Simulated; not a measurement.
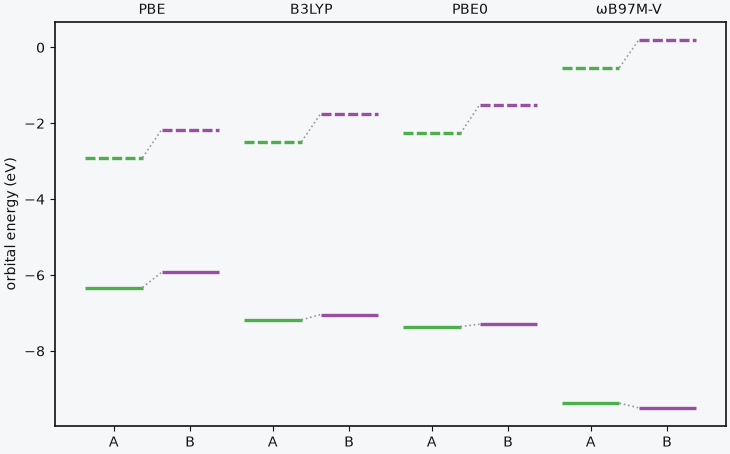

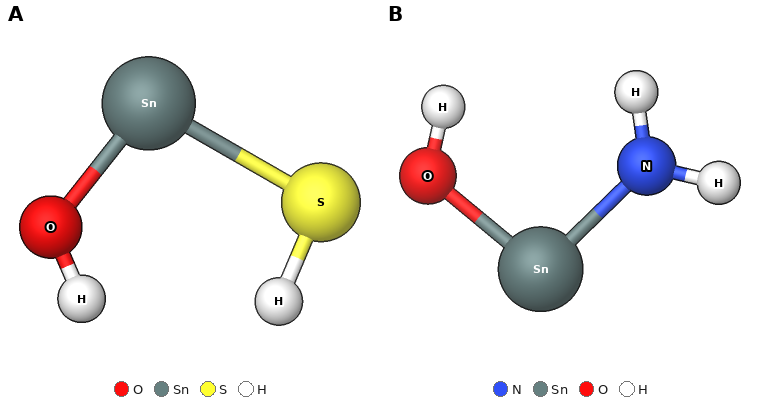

One change: A, SnH₂SO (SMILES [OH][Sn][SH]), becomes B, SnNH₃O (SMILES [NH2][Sn][OH]). SH on Sn is replaced by NH₂. HOMO (solid) and LUMO (dashed) computed in def2-TZVPP at PBE0-D4/def2-TZVP geometries, both minima by their frequencies, gas phase. Empty levels above zero depend strongly on the basis.

**What does the change do to HOMO and LUMO?**

PBE: the HOMO rises by 0.40 eV, the LUMO rises by 0.73 eV, and the separation goes from 3.42 to 3.76 eV. B3LYP: the HOMO rises by 0.14 eV, the LUMO rises by 0.73 eV, and the separation goes from 4.70 to 5.29 eV. PBE0: the HOMO rises by 0.06 eV, the LUMO rises by 0.75 eV, and the separation goes from 5.10 to 5.78 eV. ωB97M-V: the HOMO falls by 0.12 eV, the LUMO rises by 0.72 eV, and the separation goes from 8.85 to 9.69 eV.

**Do the functionals agree on the effect?**

Not on every direction; the HOMO shift lies between −0.12 and 0.40 eV and the LUMO shift between 0.72 and 0.75 eV, while the separations themselves differ by up to 5.9 eV between functionals.

Caveats: core potentials past krypton; spin-orbit coupling is left out, and with Sn it can shift these values.
